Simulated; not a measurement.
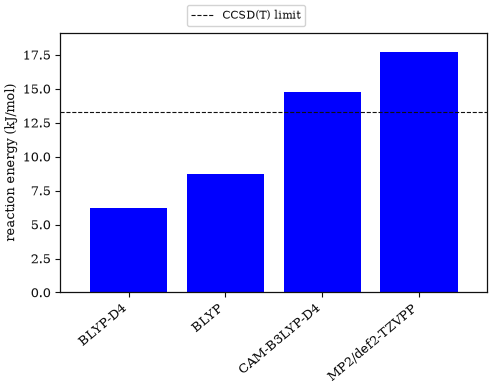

Electronic reaction energy of InH₃S₂ ([SH][InH][SH]) + CH₃BF₂O (FBOCF) → InH₂SF ([F][InH][SH]) + CH₄BFOS (FBOCS) (SMILES in brackets) at several levels (functionals in def2-TZVPP unless a basis is named), isolated molecules at PBE0-D4 triple-zeta geometries, minima by their frequencies, no zero-point or thermal terms. The line is frozen-core CCSD(T) at the basis limit (MP2 extrapolated from triple and quadruple zeta, plus CCSD(T) less MP2 in a smaller set). No dispersion term is added to BLYP. The distance of MP2/def2-TZVPP to the limit includes basis error. Core potentials past Kr. The limit lies 7.2 kJ/mol from CCSD(T)/def2-TZVPP, so the line itself is uncertain by a part of that.

What range do the values span, the line included?

From 6.2 kJ/mol (BLYP-D4) to 17.7 kJ/mol (MP2/def2-TZVPP).

Which level comes closest to the line (CCSD(T) limit), and which misses most?

Closest CAM-B3LYP-D4 (14.7 kJ/mol), against 13.3 kJ/mol; farthest BLYP-D4 (6.2 kJ/mol).

Caveats: outer-core shells are correlated without core-valence functions, which makes the correlated values less sure; spin-orbit coupling is left out, and with In it can shift these values; one conformer of each flexible molecule.
